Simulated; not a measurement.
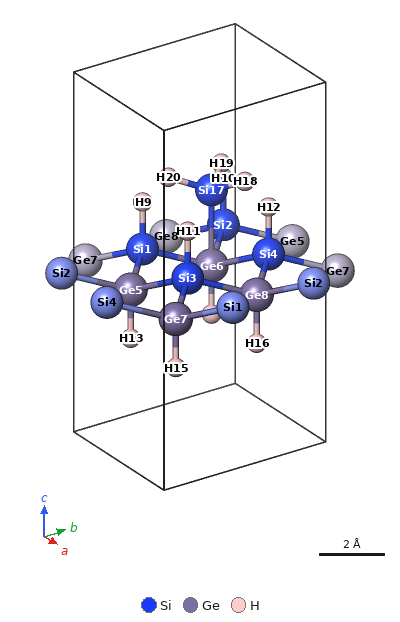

The input geometry (ball-and-stick view of the cell of the calculation, with the vacuum cut short, seen slightly off an axis; neighbours outside the cell are drawn fainter; atoms are numbered from 1 in the order of the input). An atom can appear more than once, as a periodic image.

## Ge₄Si₅H₁₁: geometry relaxation (part 1 of 4)

Ge₄Si₅H₁₁ (slab, 20 atoms in the cell), computed with DFT PBE+D3(BJ), scalar-relativistic, plane waves, PAW, spin-polarised.

It belongs to a series of runs on one base structure; here: SiH3 at a hollow H-H-H site, atoms relaxed. Figures and captions count atoms from 1; the log counts them from 0 in places.

Output:
```
Engine: dft, aarch64-unknown-linux-gnu
Pseudopotentials: kind: paw
Pseudopotential: Si, paw, valence charge 4, recommended cutoff 420 eV (normal), Si.paw
Pseudopotential: Ge, paw, valence charge 14, recommended cutoff 420 eV (normal), Ge.paw
Pseudopotential: H, paw, valence charge 1, recommended cutoff 420 eV (normal), H.paw
Functional definition: PBE
  parameter kappa = 0.804
  parameter beta = 0.06672455060314922
  exchange = pbe_x(kappa = kappa, mu = beta*pi^2/3)
  correlation = pbe_c(beta = beta)
Crystal: 20 atoms, lattice volume = 1213.690 Å³
Basis set: ecut = 600 eV, 40529 PW (Γ), exchange–correlation on 128×128×360 points (8 copies of the dense FFT grid, shifted against one another)
Bands: 64, of which v1, the nominal top of the filled ones, is band 44 counted from 1 (43 counted from 0)
Symmetry: 3 space group operations
k-points: 8 of 36 (time reversal used)
Non-local potential: Si, projectors of the file, l = 0: 2, l = 1: 2, l = 2: 2
Non-local potential: Ge, projectors of the file, l = 0: 2, l = 1: 2, l = 2: 3, l = 3: 1
Non-local potential: H, projectors of the file, l = 0: 2, l = 1: 1
PAW form: soft (Blöchl's): semilocal exchange-correlation on the pseudo side does not see the compensation charge
PAW one-centre angular grid: Si, 110 points (default); XC on 64 Gauss nodes
PAW one-centre angular grid: Ge, 590 points (default); XC on 64 Gauss nodes
PAW one-centre angular grid: H, 110 points (default); XC on 64 Gauss nodes
Initial density: superposition of atomic densities (neutral atoms: chi_scale 0, normalization atom)
Starting moments: Σ|m| = 1 μB on 1 of 20 sites
Initial wavefunctions: pseudopotential atomic-orbital guess
Functional: x = pbe(κ = 0.804, μ = 0.2195149727645171), c = pbe(β = 0.06672455060314922)
SCF iter   1: F=—  HF=-20531.385316 eV  |F-HF|=—  |Δ(HF+E_count)|=         —  Δρ=1.65e-2 (↑1.63e-2 ↓1.65e-2)  dr2=1.22e1  dr2_m=5.87e-2  M=0.624 μB ∫|m|=0.665 μB  β_m=0.30  ethr=3.10e-3  p=0.000 e·Å  D=3.13e-8 V/Å  ΔV_dip=-0.00 eV  dr2_dipole=4.91e-2  V_vac-E_F(+/−)=6.13/6.13 eV  ⟨swp⟩=8.4  Hψ=5225  notcnv=0  defer=71
efield: sawtooth ramp at fractional position 0.9800 (placed from the atoms, in the widest stretch of the axis that holds none; the zero of the levels goes with the place), width 0.0400; the density the first Hamiltonian is built on has a dipole p = 0.000 e·Å; the dipole correction subtracts the counter field D = 3.13e-8 V/Å, which shifts the + side's vacuum level by -0.00 eV against the − side's; the planar-averaged density in the ramp window peaks in size at 3.4e-7 e/Å³
preconditioner: auto → Resta (q_TF=auto, 1.758 Å⁻¹)  ε∞=1.6  [insulator: Δε(μ)=0.062 eV  Ē_g=9.730 eV  σ=0.050 eV  W_gap=0.53  n_scr=108 (ndim 8)  ℏωp=7.2 eV  f_vac=0.692  D(μ)=4.39/eV (n_scr^D=4)  ε∞_Penn≈1.6  vacuum switching on, ρ_ref=6.9e-3 e/Å³]
spin=Collinear: Resta preconditioning applied to the charge; magnetization (m = ρ↑ − ρ↓) channel mixes plain (no charge-response kernel on spin).
SCF iter   2: F=—  HF=-20529.077263 eV  |F-HF|=—  |Δ(HF+E_count)|=    2.31e0  Δρ=1.06e-2 (↑1.06e-2 ↓1.06e-2)  dr2=5.00e0  dr2_m=3.24e-2  M=0.620 μB ∫|m|=0.657 μB  β_m=0.30  ethr=3.10e-3  p=-0.163 e·Å  D=-2.43e-2 V/Å  ΔV_dip=0.55 eV  dr2_dipole=1.54e-2  V_vac-E_F(+/−)=5.84/5.30 eV  ⟨swp⟩=3.0  Hψ=1493  notcnv=0  defer=232  κ⁻¹=1.0e0(r=1)
SCF iter   3: F=—  HF=-20527.629568 eV  |F-HF|=—  |Δ(HF+E_count)|=    1.45e0  Δρ=3.48e-3 (↑3.35e-3 ↓3.48e-3)  dr2=5.35e-1  dr2_m=1.76e-2  M=0.626 μB ∫|m|=0.658 μB  β_m=0.30  ethr=3.10e-3  p=0.028 e·Å  D=4.12e-3 V/Å  ΔV_dip=-0.09 eV  dr2_dipole=2.47e-3  V_vac-E_F(+/−)=4.68/4.78 eV  ⟨swp⟩=2.9  Hψ=1241  notcnv=0  defer=232  κ⁻¹=2.1e-1(r=2)
SCF iter   4: F=—  HF=-20527.520946 eV  |F-HF|=—  |Δ(HF+E_count)|=   1.09e-1  Δρ=1.36e-3 (↑1.34e-3 ↓1.36e-3)  dr2=5.10e-2  dr2_m=9.89e-3  M=0.646 μB ∫|m|=0.675 μB  β_m=0.30  ethr=6.16e-4  p=0.023 e·Å  D=3.42e-3 V/Å  ΔV_dip=-0.08 eV  dr2_dipole=5.73e-5  V_vac-E_F(+/−)=4.27/4.35 eV  ⟨swp⟩=2.9  Hψ=1507  notcnv=0  defer=236  κ⁻¹=7.7e-3(r=3)
SCF iter   5: F=—  HF=-20527.531065 eV  |F-HF|=—  |Δ(HF+E_count)|=   1.01e-2  Δρ=8.62e-4 (↑8.62e-4 ↓8.37e-4)  dr2=6.10e-3  dr2_m=6.46e-3  M=0.694 μB ∫|m|=0.720 μB  β_m=0.30  ethr=5.86e-5  p=0.030 e·Å  D=4.54e-3 V/Å  ΔV_dip=-0.10 eV  dr2_dipole=1.02e-4  V_vac-E_F(+/−)=4.14/4.25 eV  ⟨swp⟩=2.0  Hψ=1239  notcnv=0  defer=236  κ⁻¹=1.7e-4(r=4)
SCF iter   6: F=—  HF=-20527.540088 eV  |F-HF|=—  |Δ(HF+E_count)|=   9.02e-3  Δρ=6.74e-4 (↑6.74e-4 ↓6.33e-4)  dr2=2.70e-3  dr2_m=4.24e-3  M=0.723 μB ∫|m|=0.749 μB  β_m=0.30  ethr=7.01e-6  p=0.016 e·Å  D=2.35e-3 V/Å  ΔV_dip=-0.05 eV  dr2_dipole=2.23e-4  V_vac-E_F(+/−)=4.16/4.22 eV  ⟨swp⟩=2.0  Hψ=1721  notcnv=0  defer=236  κ⁻¹=5.0e-5(r=5)
SCF iter   7: F=—  HF=-20527.544129 eV  |F-HF|=—  |Δ(HF+E_count)|=   4.04e-3  Δρ=5.62e-4 (↑5.62e-4 ↓5.44e-4)  dr2=3.14e-4  dr2_m=3.36e-3  M=0.772 μB ∫|m|=0.797 μB  β_m=1.00  ethr=3.10e-6  p=0.025 e·Å  D=3.71e-3 V/Å  ΔV_dip=-0.08 eV  dr2_dipole=9.57e-6  V_vac-E_F(+/−)=4.15/4.24 eV  ⟨swp⟩=2.0  Hψ=1166  notcnv=0  defer=236  κ⁻¹=2.6e-5(r=6)
SCF iter   8: F=—  HF=-20527.554168 eV  |F-HF|=—  |Δ(HF+E_count)|=   1.00e-2  Δρ=4.55e-4 (↑4.55e-4 ↓3.95e-4)  dr2=5.85e-4  dr2_m=1.95e-3  M=0.901 μB ∫|m|=0.931 μB  β_m=1.00  ethr=3.61e-7  p=0.024 e·Å  D=3.53e-3 V/Å  ΔV_dip=-0.08 eV  dr2_dipole=1.56e-7  V_vac-E_F(+/−)=4.16/4.24 eV  ⟨swp⟩=4.0  Hψ=1899  notcnv=0  defer=236  κ⁻¹=9.3e-6(r=7)
SCF iter   9: F=—  HF=-20527.559428 eV  |F-HF|=—  |Δ(HF+E_count)|=   5.26e-3  Δρ=2.81e-4 (↑2.81e-4 ↓1.87e-4)  dr2=1.68e-3  dr2_m=4.56e-4  M=0.944 μB ∫|m|=0.983 μB  β_m=1.00  ethr=3.61e-7  p=0.023 e·Å  D=3.38e-3 V/Å  ΔV_dip=-0.08 eV  dr2_dipole=7.23e-7  V_vac-E_F(+/−)=4.18/4.26 eV  ⟨swp⟩=4.0  Hψ=1983  notcnv=0  defer=236  κ⁻¹=1.3e-6(r=8)
SCF iter  10: F=—  HF=-20527.560083 eV  |F-HF|=—  |Δ(HF+E_count)|=   6.55e-4  Δρ=1.29e-4 (↑1.29e-4 ↓9.86e-5)  dr2=8.80e-4  dr2_m=4.06e-5  M=0.944 μB ∫|m|=0.990 μB  β_m=1.00  ethr=3.61e-7  p=0.023 e·Å  D=3.47e-3 V/Å  ΔV_dip=-0.08 eV  dr2_dipole=4.68e-7  V_vac-E_F(+/−)=4.20/4.27 eV  ⟨swp⟩=3.2  Hψ=1433  notcnv=0  defer=236  κ⁻¹=1.9e-6(r=8)
SCF iter  11: F=—  HF=-20527.560077 eV  |F-HF|=—  |Δ(HF+E_count)|=   5.90e-6  Δρ=8.17e-5 (↑8.17e-5 ↓7.14e-5)  dr2=4.68e-4  dr2_m=5.81e-6  M=0.944 μB ∫|m|=0.992 μB  β_m=1.20  ethr=3.61e-7  p=0.024 e·Å  D=3.60e-3 V/Å  ΔV_dip=-0.08 eV  dr2_dipole=9.23e-8  V_vac-E_F(+/−)=4.20/4.28 eV  ⟨swp⟩=2.0  Hψ=1138  notcnv=0  defer=236
Mixer restart at iter 11: flushing history
spin-set hold released at iteration 11 (site moments contracting): the magnetisation degrees of freedom join the quasi-Newton model from the next iteration; the mixer history was flushed
SCF iter  12: F=—  HF=-20527.560018 eV  |F-HF|=—  |Δ(HF+E_count)|=   5.95e-5  Δρ=5.07e-5 (↑4.40e-5 ↓5.07e-5)  dr2=1.19e-4  dr2_m=2.69e-7  M=0.944 μB ∫|m|=0.993 μB  β_m=0.44  ethr=3.61e-7  p=0.024 e·Å  D=3.57e-3 V/Å  ΔV_dip=-0.08 eV  dr2_dipole=4.11e-7  V_vac-E_F(+/−)=4.20/4.28 eV  ⟨swp⟩=2.0  Hψ=1084  notcnv=0  defer=236
density mixer auto → msr1: gapped (density of states about μ 0.24 of a free-electron gas's, 108 screened modes)
iter 13 did not close the SCF: its close was put off for a magnetic moment that had not settled (scf_convergence_deferred on its scf_iter line)
SCF iter  13: F=-20527.560040 eV  HF=-20527.560033 eV  |F-HF|=6.92e-6  |Δ(HF+E_count)|=   1.48e-5  Δρ=2.36e-5 (↑1.68e-5 ↓2.36e-5)  dr2=1.75e-5  dr2_m=1.46e-6  M=0.944 μB ∫|m|=0.993 μB  β_m=0.52  ethr=4.60e-8  p=0.025 e·Å  D=3.78e-3 V/Å  ΔV_dip=-0.08 eV  dr2_dipole=8.85e-7  V_vac-E_F(+/−)=4.20/4.28 eV  ⟨swp⟩=16.9  Hψ=7041  notcnv=0
iter 14 did not close the SCF: its close was put off for a magnetic moment that had not settled (scf_convergence_deferred on its scf_iter line)
SCF iter  14: F=-20527.560037 eV  HF=-20527.560045 eV  |F-HF|=7.93e-6  |Δ(HF+E_count)|=   1.25e-5  Δρ=1.31e-5 (↑1.01e-5 ↓1.31e-5)  dr2=1.13e-5  dr2_m=1.00e-6  M=0.944 μB ∫|m|=0.993 μB  β_m=0.47  ethr=2.01e-8  p=0.024 e·Å  D=3.59e-3 V/Å  ΔV_dip=-0.08 eV  dr2_dipole=2.26e-6  V_vac-E_F(+/−)=4.20/4.28 eV  ⟨swp⟩=7.1  Hψ=4268  notcnv=0
iter 15 did not close the SCF: its close was put off for a magnetic moment that had not settled (scf_convergence_deferred on its scf_iter line)
SCF iter  15: F=-20527.560048 eV  HF=-20527.560046 eV  |F-HF|=1.15e-6  |Δ(HF+E_count)|=   1.16e-6  Δρ=7.02e-6 (↑6.95e-6 ↓7.02e-6)  dr2=4.20e-7  dr2_m=5.03e-7  M=0.944 μB ∫|m|=0.993 μB  β_m=0.53  ethr=1.29e-8  p=0.025 e·Å  D=3.76e-3 V/Å  ΔV_dip=-0.08 eV  dr2_dipole=4.75e-8  V_vac-E_F(+/−)=4.20/4.28 eV  ⟨swp⟩=6.4  Hψ=3864  notcnv=0
SCF iter  16: F=-20527.560048 eV  HF=-20527.560048 eV  |F-HF|=2.09e-7  |Δ(HF+E_count)|=   1.55e-6  Δρ=2.93e-6 (↑2.93e-6 ↓2.92e-6)  dr2=2.02e-8  dr2_m=9.12e-8  M=0.944 μB ∫|m|=0.993 μB  ethr=4.82e-10  p=0.025 e·Å  D=3.74e-3 V/Å  ΔV_dip=-0.08 eV  dr2_dipole=3.30e-10  V_vac-E_F(+/−)=4.20/4.28 eV  ⟨swp⟩=4.8  Hψ=3175  notcnv=0
SCF 1 converged in 16 iterations: F = -20527.560048 eV  dr2 = 2.02e-8
  greatest PAW one-centre occupation: 0.999 electrons in one spin orbital (limit 2), on the Ge atom at site 5 (counted from 0), in its partial waves of l = 2
relax step   1: F+E_penalty+E_count = -20527.56004817 eV  Δ(F+E_penalty+E_count) = +0.000e0 eV  max|allowed force component| = 3.885e0 eV/Å  Δτ_max = 0.0000 Å  (16 SCF iters, dr2 threshold 4.00e-5 eV, accepted)
Initial density: handed on by an earlier stage of this run
Starting moments: Σ|m| = 1 μB on 1 of 20 sites; this step starts from the density that it was given
Initial wavefunctions: those handed on with the density
iter 1 solved again at ethr=6.24e-4 eV; its pass at ethr=3.10e-3 eV (dr2=5.43e-1 eV) is discarded
SCF iter   1: F=—  HF=-20530.122622 eV  |F-HF|=—  |Δ(HF+E_count)|=         —  Δρ=4.13e-3 (↑3.96e-3 ↓4.13e-3)  dr2=5.48e-1  dr2_m=6.21e-3  M=0.943 μB ∫|m|=1.004 μB  β_m=1.20  ethr=6.24e-4  p=0.025 e·Å  D=3.74e-3 V/Å  ΔV_dip=-0.08 eV  dr2_dipole=2.13e-4  V_vac-E_F(+/−)=4.11/4.19 eV  ⟨swp⟩=1.0  Hψ=4136  notcnv=0  defer=228
efield: sawtooth ramp at fractional position 0.9800 (handed on by an earlier solve), width 0.0400; the density the first Hamiltonian is built on has a dipole p = 0.025 e·Å; the dipole correction subtracts the counter field D = 3.74e-3 V/Å, which shifts the + side's vacuum level by -0.08 eV against the − side's; the planar-averaged density in the ramp window peaks in size at 5.9e-7 e/Å³
preconditioner: auto → Resta (q_TF=auto, 1.758 Å⁻¹)  ε∞=1.6  [insulator: Δε(μ)=0.101 eV  Ē_g=9.226 eV  σ=0.050 eV  W_gap=0.59  n_scr=108 (ndim 8)  ℏωp=7.3 eV  f_vac=0.721  D(μ)=1.09/eV (n_scr^D=2)  ε∞_Penn≈1.6  vacuum switching on, ρ_ref=6.2e-3 e/Å³]
spin=Collinear: Resta preconditioning applied to the charge; magnetization (m = ρ↑ − ρ↓) channel mixes plain (no charge-response kernel on spin).
SCF iter   2: F=—  HF=-20530.060659 eV  |F-HF|=—  |Δ(HF+E_count)|=   6.20e-2  Δρ=2.68e-3 (↑2.66e-3 ↓2.68e-3)  dr2=2.07e-1  dr2_m=1.04e-4  M=0.944 μB ∫|m|=1.002 μB  β_m=1.20  ethr=6.24e-4  p=0.033 e·Å  D=4.85e-3 V/Å  ΔV_dip=-0.11 eV  dr2_dipole=1.10e-3  V_vac-E_F(+/−)=4.18/4.29 eV  ⟨swp⟩=2.4  Hψ=1018  notcnv=0  defer=228  κ⁻¹=1.0e0(r=1)
density mixer auto → broyden: gapped, where msr1 would fit the directions that read negative (density of states about μ 0.19 of a free-electron gas's, 108 screened modes)
SCF iter   3: F=—  HF=-20530.032988 eV  |F-HF|=—  |Δ(HF+E_count)|=   2.77e-2  Δρ=1.08e-3 (↑1.08e-3 ↓1.07e-3)  dr2=2.99e-2  dr2_m=1.01e-4  M=0.944 μB ∫|m|=0.999 μB  β_m=1.20  ethr=2.38e-4  p=-0.015 e·Å  D=-2.22e-3 V/Å  ΔV_dip=0.05 eV  dr2_dipole=1.21e-4  V_vac-E_F(+/−)=4.26/4.21 eV  ⟨swp⟩=2.0  Hψ=1166  notcnv=0  defer=249  κ⁻¹=1.6e-1(r=2)
SCF iter   4: F=—  HF=-20530.033926 eV  |F-HF|=—  |Δ(HF+E_count)|=   9.38e-4  Δρ=4.02e-4 (↑3.86e-4 ↓4.02e-4)  dr2=5.60e-3  dr2_m=8.84e-6  M=0.944 μB ∫|m|=1.001 μB  β_m=1.20  ethr=3.43e-5  p=-0.012 e·Å  D=-1.74e-3 V/Å  ΔV_dip=0.04 eV  dr2_dipole=2.03e-5  V_vac-E_F(+/−)=4.23/4.19 eV  ⟨swp⟩=1.8  Hψ=1134  notcnv=0  defer=249  κ⁻¹=1.9e-2(r=3)
SCF iter   5: F=—  HF=-20530.034225 eV  |F-HF|=—  |Δ(HF+E_count)|=   2.99e-4  Δρ=9.68e-5 (↑9.68e-5 ↓8.87e-5)  dr2=4.53e-4  dr2_m=4.29e-6  M=0.944 μB ∫|m|=1.001 μB  β_m=1.20  ethr=6.43e-6  p=-0.004 e·Å  D=-5.27e-4 V/Å  ΔV_dip=0.01 eV  dr2_dipole=3.49e-6  V_vac-E_F(+/−)=4.18/4.17 eV  ⟨swp⟩=2.0  Hψ=1062  notcnv=0  defer=249  κ⁻¹=1.8e-3(r=4)
iter 6 did not close the SCF: its close was put off for a magnetic moment that had not settled (scf_convergence_deferred on its scf_iter line)
SCF iter   6: F=-20530.034293 eV  HF=-20530.034279 eV  |F-HF|=1.37e-5  |Δ(HF+E_count)|=   5.42e-5  Δρ=3.73e-5 (↑3.37e-5 ↓3.73e-5)  dr2=7.13e-5  dr2_m=4.49e-7  M=0.944 μB ∫|m|=1.000 μB  β_m=1.20  ethr=1.15e-7  p=-0.000 e·Å  D=-6.21e-5 V/Å  ΔV_dip=0.00 eV  dr2_dipole=6.93e-9  V_vac-E_F(+/−)=4.17/4.17 eV  ⟨swp⟩=14.3  Hψ=6254  notcnv=0  κ⁻¹=2.2e-4(r=5)
SCF iter   7: F=-20530.034302 eV  HF=-20530.034298 eV  |F-HF|=4.89e-6  |Δ(HF+E_count)|=   1.86e-5  Δρ=1.60e-5 (↑1.60e-5 ↓1.40e-5)  dr2=1.04e-5  dr2_m=1.82e-7  M=0.944 μB ∫|m|=1.000 μB  ethr=8.19e-8  p=-0.000 e·Å  D=-1.46e-6 V/Å  ΔV_dip=0.00 eV  dr2_dipole=2.01e-8  V_vac-E_F(+/−)=4.17/4.17 eV  ⟨swp⟩=7.2  Hψ=4337  notcnv=0
SCF 2 converged in 7 iterations: F = -20530.034302 eV  dr2 = 1.04e-5
relax step   2: F+E_penalty+E_count = -20530.03430249 eV  Δ(F+E_penalty+E_count) = -2.474e0 eV  max|allowed force component| = 1.663e0 eV/Å  Δτ_max = 0.1945 Å  (7 SCF iters, dr2 threshold 1.00e-4 eV, accepted)
[... from here on the SCF iterations and repeated set-up lines of each step are left out, up to the last step ...]
SCF 3 converged in 7 iterations: F = -20531.182274 eV  dr2 = 1.06e-5
relax step   3: F+E_penalty+E_count = -20531.18227381 eV  Δ(F+E_penalty+E_count) = -1.148e0 eV  max|allowed force component| = 6.086e-1 eV/Å  Δτ_max = 0.1950 Å  (7 SCF iters, dr2 threshold 1.00e-4 eV, accepted)
SCF 4 converged in 8 iterations: F = -20531.719611 eV  dr2 = 1.77e-6
relax step   4: F+E_penalty+E_count = -20531.71961145 eV  Δ(F+E_penalty+E_count) = -5.373e-1 eV  max|allowed force component| = 6.515e-1 eV/Å  Δτ_max = 0.2000 Å  (8 SCF iters, dr2 threshold 4.96e-5 eV, accepted)
SCF 5 converged in 8 iterations: F = -20532.041582 eV  dr2 = 1.81e-6
relax step   5: F+E_penalty+E_count = -20532.04158230 eV  Δ(F+E_penalty+E_count) = -3.220e-1 eV  max|allowed force component| = 5.658e-1 eV/Å  Δτ_max = 0.1952 Å  (8 SCF iters, dr2 threshold 5.68e-5 eV, accepted)
SCF 6 converged in 7 iterations: F = -20532.204698 eV  dr2 = 1.10e-5
relax step   6: F+E_penalty+E_count = -20532.20469751 eV  Δ(F+E_penalty+E_count) = -1.631e-1 eV  max|allowed force component| = 3.424e-1 eV/Å  Δτ_max = 0.2000 Å  (7 SCF iters, dr2 threshold 1.00e-4 eV, accepted)
SCF 7 converged in 8 iterations: F = -20532.292733 eV  dr2 = 1.36e-6
relax step   7: F+E_penalty+E_count = -20532.29273335 eV  Δ(F+E_penalty+E_count) = -8.804e-2 eV  max|allowed force component| = 7.172e-2 eV/Å  Δτ_max = 0.2000 Å  (8 SCF iters, dr2 threshold 4.29e-5 eV, accepted)
SCF 8 converged in 11 iterations: F = -20532.341295 eV  dr2 = 4.12e-9
relax step   8: F+E_penalty+E_count = -20532.34129545 eV  Δ(F+E_penalty+E_count) = -4.856e-2 eV  max|allowed force component| = 4.797e-2 eV/Å  Δτ_max = 0.2000 Å  (11 SCF iters, accepted)
SCF 9 converged in 10 iterations: F = -20532.352919 eV  dr2 = 4.97e-9
```

Time and hardware: the PBE+D3(BJ) relaxation behind this (20 atoms in its input) needed 17 min of wall time on 4 threads of Arm Neoverse V2, with a peak memory of 4.1 GiB. Command: `dft run input.yaml --threads 4 --pin off --max-ram 8847MiB --backend cpu --events-out ev --progress --plain --runs-dir out`. The host was shared, and the program was a development build.
